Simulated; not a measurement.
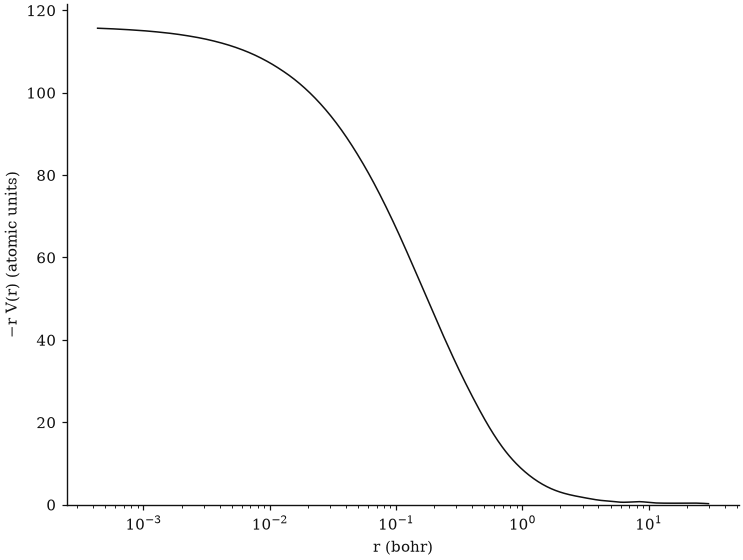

A free Lv atom in the configuration [Rn] 5f14 6d9 7s2 7p4 7d1 (high spin). Theory: scalar-relativistic Kohn-Sham, OLYP, spin-polarised, spherical densities, finite nucleus (computed with the in-house radial solver).

The plot shows the screened charge −r V(r) of the Kohn-Sham potential of spin up.

Question: Read the plot.

Answer: Close to the nucleus it reaches 116, near the nuclear charge 116; inside the finite nucleus, left of the plot, it would fall to zero. It falls through 58, midway between the nuclear and the ionic charge, at r = 0.14 bohr, and stands at 0.24 at the end of the plot (r = 30 bohr); the net charge is 0. The exact potential would level off one unit above the net charge.

The run behind this needed 0.53 s on one thread (processor not recorded).
